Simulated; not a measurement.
**Run report: EuHg₂, single-point calculation (part 1 of 2)**

The run: single-point calculation of EuHg₂ (P6/mmm, 18 atoms in the cell). Method and program: DFT, PBEsol, plane waves, PAW, spin-polarised.

The structure was built on a prototype by a generator; it need not be a known phase. Figures and captions count atoms from 1; the log counts them from 0 in places.

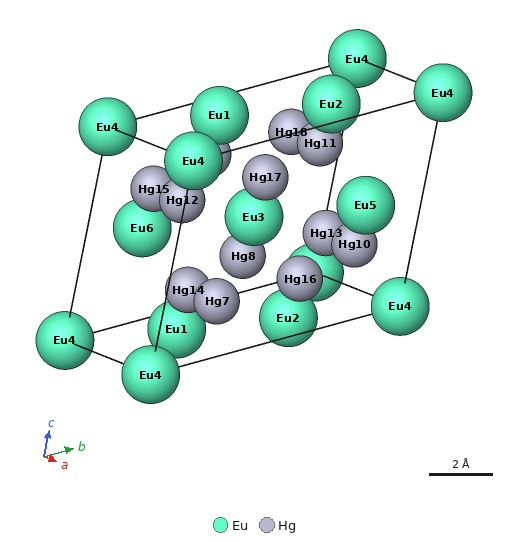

Fig. 1: The input geometry (spheres-only view of the cell of the calculation, seen slightly off an axis; atoms are numbered from 1 in the order of the input). An atom can appear more than once, as a periodic image.

### Input file
```yaml
crystal:
  lattice:
    - [7.4284482008, 4.2888165619, 0.0]
    - [5.6e-09, 8.5776331336, 0.0]
    - [2.4761494021, 4.2888165652, 7.0612841407]
  atoms:
    - { symbol: Eu, position: [0.3333333333, 0.3333333333, 0.0], spin: 7.47 }
    - { symbol: Eu, position: [0.6666666667, 0.6666666667, 0.0], spin: 7.47 }
    - { symbol: Eu, position: [0.5, 0.5, 0.5], spin: 7.47 }
    - { symbol: Eu, position: [0.0, 1.0, 0.0], spin: 7.47 }
    - { symbol: Eu, position: [0.8333333333, 0.8333333333, 0.5], spin: 7.47 }
    - { symbol: Eu, position: [0.1666666667, 0.1666666667, 0.5], spin: 7.47 }
    - { symbol: Hg, position: [0.9166666667, 0.25, 0.25] }
    - { symbol: Hg, position: [0.25, 0.5833333333, 0.25] }
    - { symbol: Hg, position: [0.0833333333, 0.4166666667, 0.75] }
    - { symbol: Hg, position: [0.5833333333, 0.9166666667, 0.25] }
    - { symbol: Hg, position: [0.4166666667, 0.75, 0.75] }
    - { symbol: Hg, position: [0.75, 0.0833333333, 0.75] }
    - { symbol: Hg, position: [0.25, 0.9166666667, 0.25] }
    - { symbol: Hg, position: [0.5833333333, 0.25, 0.25] }
    - { symbol: Hg, position: [0.4166666667, 0.0833333333, 0.75] }
    - { symbol: Hg, position: [0.9166666667, 0.5833333333, 0.25] }
    - { symbol: Hg, position: [0.75, 0.4166666667, 0.75] }
    - { symbol: Hg, position: [0.0833333333, 0.75, 0.75] }
basis:
  ecutwfc: 420
  xc_grid: 2
kpoints:
  mp_grid: { grid: [4, 4, 4], shift: [0.0, 0.0, 0.0] }
hamiltonian:
  xc: pbesol
scf:
  occupations: { method: gaussian, width: 0.05 }
  lower_state_search: light
output:
  forces: true
  eigenvalues: true
  stress: true
magnetization:
  spin_polarized: true
```

Run on 8 threads of Intel Xeon (Granite Rapids), 32 GiB of memory available, shared host.

Command:
```bash
dft run input.yaml --threads 8 --pin off --max-ram 14336MiB --backend cpu --events-out ev --progress --plain --runs-dir out
```

### Output
```
Warning: where an SCF of this run starts from atoms to list the orders of its open shells, Eu (sites 0, 1, 2, 3, 4, 5, from 0) starts with 6.32 μB on its 4f shell and 0.68 μB on its 5d shell, in the place of the 7.47 μB that the deck gives it: its open shells can hold no more by Hund's first rule. To start from spheres of the given moment, type scf.initial_density.shell_occupations: []
Engine: dft, x86_64-unknown-linux-gnu
Pseudopotentials: kind: paw
Pseudopotential: Eu, paw, valence charge 17, recommended cutoff 420 eV (normal), Eu.paw
Pseudopotential: Hg, paw, valence charge 20, recommended cutoff 420 eV (normal), Hg.paw
Functional definition: PBEsol
  exchange = pbesol_x
  correlation = pbesol_c
Crystal: 18 atoms, lattice volume = 449.934 Å³
Basis set: ecut = 420 eV, 8813 PW (Γ), exchange–correlation on 120×120×120 points (8 copies of the dense FFT grid, shifted against one another)
Bands: 233, of which v1, the nominal top of the filled ones, is band 171 counted from 1 (170 counted from 0)
Symmetry: 72 space group operations
Space group: P6/mmm (ITA 191), of the structure as read, at distance tolerance 7.7e-5 Å
Magnetic group: BNS 191.233 (UNI 1463), of the structure as read, at distance tolerance 7.7e-5 Å
k-points: 13 of 64
Non-local potential: Eu, projectors of the file, l = 0: 3, l = 1: 2, l = 2: 2, l = 3: 3
Non-local potential: Hg, projectors of the file, l = 0: 3, l = 1: 2, l = 2: 2, l = 3: 1
PAW form: soft (Blöchl's): semilocal exchange-correlation on the pseudo side does not see the compensation charge
PAW frozen core: Eu, regenerated for the run's functional, and the local potential with it (the file was generated under x = pbe(κ = 0.804, μ = 0.2195149727645171), c = pbe(β = 0.06672455060314922))
PAW frozen core: Hg, regenerated for the run's functional, and the local potential with it (the file was generated under x = pbe(κ = 0.804, μ = 0.2195149727645171), c = pbe(β = 0.06672455060314922))
PAW one-centre angular grid: Eu, 590 points (default); XC on 64 Gauss nodes
PAW one-centre angular grid: Hg, 590 points (default); XC on 64 Gauss nodes
Initial density: superposition of atomic densities (chi_scale 0.1, normalization cell)
Starting moments: Σ|m| = 44.82 μB on 6 of 18 sites
Initial wavefunctions: pseudopotential atomic-orbital guess
Functional: x = pbesol(κ = 0.804, μ = 0.12345679012345678), c = pbesol(β = 0.046)
SCF iter   1: F=—  HF=-216012.751092 eV  |F-HF|=—  |Δ(HF+E_count)|=         —  Δρ=4.43e-2 (↑4.43e-2 ↓2.81e-2)  dr2=2.43e1  dr2_m=2.51e0  M=42.714 μB ∫|m|=42.824 μB  β_m=0.30  ethr=3.10e-3  ⟨swp⟩=5.6  Hψ=19259  notcnv=0  defer=217
Mixer restart at iter 1: flushing history
preconditioner: auto → Kerker (q_TF=auto, 2.606 Å⁻¹)  [metal: Δε(μ)=0.011 eV  Ē_g=10.451 eV  σ=0.050 eV  W_gap=0.12  n_scr=136 (ndim 8)  ℏωp=26.8 eV  f_vac=0.000  D(μ)=26.37/eV (n_scr^D=258)]
spin=Collinear: Kerker preconditioning applied to the charge; magnetization (m = ρ↑ − ρ↓) channel mixes plain (no charge-response kernel on spin).
SCF iter   2: F=—  HF=-216012.038665 eV  |F-HF|=—  |Δ(HF+E_count)|=   7.12e-1  Δρ=2.74e-2 (↑2.74e-2 ↓1.84e-2)  dr2=1.07e1  dr2_m=9.90e-1  M=42.365 μB ∫|m|=42.467 μB  β_m=0.50  ethr=3.10e-3  ⟨swp⟩=2.5  Hψ=8801  notcnv=0  defer=867
SCF iter   3: F=—  HF=-216012.280289 eV  |F-HF|=—  |Δ(HF+E_count)|=   2.42e-1  Δρ=1.37e-2 (↑1.37e-2 ↓5.19e-3)  dr2=1.76e0  dr2_m=2.03e-1  M=42.113 μB ∫|m|=42.263 μB  β_m=0.55  ethr=3.10e-3  ⟨swp⟩=2.7  Hψ=10112  notcnv=0  defer=872
SCF iter   4: F=—  HF=-216012.890543 eV  |F-HF|=—  |Δ(HF+E_count)|=   6.10e-1  Δρ=6.14e-3 (↑6.14e-3 ↓3.02e-3)  dr2=4.73e-1  dr2_m=2.26e-2  M=42.014 μB ∫|m|=42.169 μB  β_m=0.77  ethr=5.14e-4  ⟨swp⟩=3.7  Hψ=10565  notcnv=0  defer=894
SCF iter   5: F=—  HF=-216013.095766 eV  |F-HF|=—  |Δ(HF+E_count)|=   2.05e-1  Δρ=1.80e-3 (↑1.80e-3 ↓1.26e-3)  dr2=5.73e-2  dr2_m=1.35e-3  M=41.924 μB ∫|m|=42.088 μB  β_m=0.89  ethr=1.38e-4  ⟨swp⟩=3.8  Hψ=11546  notcnv=0  defer=897
SCF iter   6: F=—  HF=-216013.089416 eV  |F-HF|=—  |Δ(HF+E_count)|=   6.35e-3  Δρ=5.35e-4 (↑5.35e-4 ↓4.80e-4)  dr2=5.09e-3  dr2_m=4.88e-5  M=41.888 μB ∫|m|=42.044 μB  β_m=0.94  ethr=1.68e-5  ⟨swp⟩=2.7  Hψ=10481  notcnv=0  defer=894
SCF iter   7: F=—  HF=-216013.090054 eV  |F-HF|=—  |Δ(HF+E_count)|=   6.38e-4  Δρ=2.16e-4 (↑2.16e-4 ↓1.58e-4)  dr2=4.17e-4  dr2_m=2.28e-5  M=41.869 μB ∫|m|=42.024 μB  β_m=0.97  ethr=1.49e-6  ⟨swp⟩=2.0  Hψ=10072  notcnv=0  defer=894
SCF iter   8: F=—  HF=-216013.090320 eV  |F-HF|=—  |Δ(HF+E_count)|=   2.66e-4  Δρ=7.02e-5 (↑7.02e-5 ↓3.03e-5)  dr2=5.15e-5  dr2_m=4.09e-6  M=41.864 μB ∫|m|=42.019 μB  β_m=0.99  ethr=1.22e-7  ⟨swp⟩=2.0  Hψ=9962  notcnv=0  defer=894
SCF iter   9: F=—  HF=-216013.098905 eV  |F-HF|=—  |Δ(HF+E_count)|=   8.59e-3  Δρ=1.27e-5 (↑1.27e-5 ↓9.96e-6)  dr2=2.40e-6  dr2_m=6.75e-8  M=41.863 μB ∫|m|=42.018 μB  β_m=0.99  ethr=1.50e-8  ⟨swp⟩=2.0  Hψ=9716  notcnv=0  defer=894
SCF iter  10: F=—  HF=-216013.098905 eV  |F-HF|=—  |Δ(HF+E_count)|=   1.23e-7  Δρ=5.72e-6 (↑5.72e-6 ↓4.33e-6)  dr2=4.24e-7  dr2_m=2.45e-8  M=41.863 μB ∫|m|=42.017 μB  β_m=0.95  ethr=7.01e-10  ⟨swp⟩=2.3  Hψ=10819  notcnv=0  defer=895
SCF iter  11: F=—  HF=-216013.098905 eV  |F-HF|=—  |Δ(HF+E_count)|=   1.88e-7  Δρ=3.96e-6 (↑3.96e-6 ↓9.06e-7)  dr2=8.73e-8  dr2_m=1.55e-8  M=41.863 μB ∫|m|=42.018 μB  β_m=0.95  ethr=1.24e-10  ⟨swp⟩=2.0  Hψ=9685  notcnv=0  defer=895
SCF iter  12: F=—  HF=-216013.098905 eV  |F-HF|=—  |Δ(HF+E_count)|=   1.00e-7  Δρ=1.34e-6 (↑1.34e-6 ↓3.27e-7)  dr2=9.30e-9  dr2_m=1.71e-9  M=41.863 μB ∫|m|=42.018 μB  β_m=0.97  ethr=2.55e-11  ⟨swp⟩=2.0  Hψ=9354  notcnv=0  defer=895
SCF iter  13: F=-216013.098905 eV  HF=-216013.098905 eV  |F-HF|=1.63e-9  |Δ(HF+E_count)|=   1.03e-8  Δρ=6.61e-7 (↑6.61e-7 ↓9.03e-8)  dr2=1.76e-9  dr2_m=4.84e-10  M=41.863 μB ∫|m|=42.018 μB  ethr=2.72e-12  ⟨swp⟩=10.2  Hψ=28373  notcnv=0
SCF 1 converged in 13 iterations: F = -216013.098905 eV  dr2 = 1.76e-9
  greatest PAW one-centre occupation: 1.000 electrons in one spin orbital (limit 2), on the Eu atom at site 5 (counted from 0), in its partial waves of l = 0
```

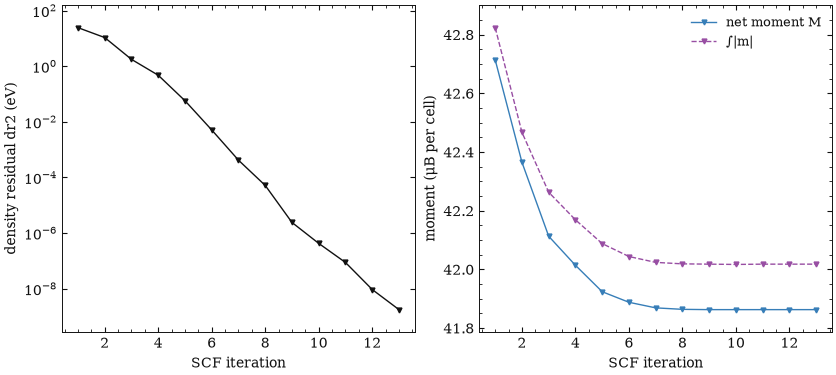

Fig. 2: Convergence of the self-consistent field: density residual dr2 and magnetic moment against the SCF iteration. The residual falls at every step. The net moment goes from 42.7 to 41.9 μB per cell.

```
the search or the solves at the SCF's close seem to have found levels that the self-consistency loop had missed (the run counts 5). By its estimate they hold under 1e-12 electrons; where the run keeps them, the occupations were computed again with them
SCF converged after 13 iterations
Magnetization: 41.8629 μB (191.9315 up, 150.0685 down)
Absolute magnetization: 42.0289 μB (∫|ρ↑−ρ↓|, with the PAW one-centre terms)
Spin contamination: 0.2396 ħ² per cell (⟨S²⟩ above its minimum at these occupations)
Per-site moments (μB) at R_I (Å): [(6.797355086219667, 1.3861133195753386), (6.797355086219666, 1.3861133195753386), (6.7973550862196666, 1.3861133195753386), (6.797355086219665, 1.3861133195753381), (6.797355086219667, 1.3861133195753386), (6.7973550862196666, 1.3861133195753386), (-0.003008239523619094, 1.179424555866767), (-0.003008239523618636, 1.1794245558667673), (-0.0030082395236184145, 1.179424555866767), (-0.0030082395236186825, 1.1794245558667666), (-0.0030082395236194423, 1.1794245558667673), (-0.003008239523618857, 1.1794245558667669), (-0.0030082395236192107, 1.1794245558667673), (-0.0030082395236183824, 1.179424555866767), (-0.0030082395236180576, 1.179424555866767), (-0.0030082395236181946, 1.1794245558667666), (-0.0030082395236194423, 1.1794245558667669), (-0.0030082395236185173, 1.1794245558667673)]
Free energy (F): -216013.098905 eV
Harris-Foulkes:  -216013.098905 eV  (|F-HF|=1.63e-9)
Internal energy: -216013.084595 eV  (E = F + TS)
E sigma→0 (E₀):  -216013.091750 eV
Entropy (-TS):   -0.014311 eV (-0.795 meV/atom)
Fermi energy:    14.864738 eV
--- Per-component energies (eV) ---
  E_band       = -4449.887973
  E_kinetic    = 9378.971292
  E_local      = -41756.427195  (includes V_loc(G=0)·N_el)
  E_nonlocal   = 3720.566445
  E_hartree    = 17610.497227
  E_xc         = -3704.853557
  E_vxc        = -4383.437674  (∫ρ·V_xc dr)
  E_paw        = -155304.678896  (= ΣΔE_a)
  E_vpaw       = -6630.571064  (= ΣTr[D̂ρ^β])
  E_aug_tail   = 0.010572  (compensation charges beyond the density's cutoff)
  E_ewald      = -45964.635286
  E_core_change = 7.464802  (= ΣΔE_core)
  E_smearing   = -0.014311  (= −TS)
  E_closure    = 0.000000  (closes the sum)
  Σ components = -216013.098905   (vs F -216013.098905, Δ=0.00e0)
--- Forces (eV/Å), atoms counted from 1 ---
  atom   1  Eu     0.00000000     0.00000000    -0.00000000
  atom   2  Eu     0.00000000     0.00000000     0.00000000
  atom   3  Eu     0.00000000     0.00000000     0.00000000
  atom   4  Eu    -0.00000000     0.00000000    -0.00000000
  atom   5  Eu     0.00000000     0.00000000     0.00000000
  atom   6  Eu     0.00000000     0.00000000     0.00000000
  atom   7  Hg     0.00000000     0.00000000     0.00000000
  atom   8  Hg     0.00000000     0.00000000     0.00000000
  atom   9  Hg     0.00000000     0.00000000     0.00000000
  atom  10  Hg     0.00000000     0.00000000     0.00000000
  atom  11  Hg     0.00000000     0.00000000     0.00000000
  atom  12  Hg     0.00000000     0.00000000     0.00000000
  atom  13  Hg     0.00000000    -0.00000000    -0.00000000
  atom  14  Hg    -0.00000000    -0.00000000    -0.00000000
  atom  15  Hg    -0.00000000    -0.00000000    -0.00000000
  atom  16  Hg    -0.00000000    -0.00000000    -0.00000000
  atom  17  Hg    -0.00000000    -0.00000000    -0.00000000
  atom  18  Hg    -0.00000000    -0.00000000    -0.00000000
  max |Σ_I F_I| component: 1.93e-18 eV/Å
--- Stress (GPa, compression-positive) ---
        0.111404       0.000000       0.000000
        0.000000       0.111404      -0.000000
        0.000000      -0.000000      -0.114895
  P = ⅓ Tr σ = 0.0360 GPa (0.360 kbar)
--- Band table (eV; the first three rows and the last of 26) ---
```

The run behind this (18 atoms in its input) took 28 s of wall time on 8 threads of Intel Xeon 6975P-C (Granite Rapids). The machine was shared, and the program was a development build.
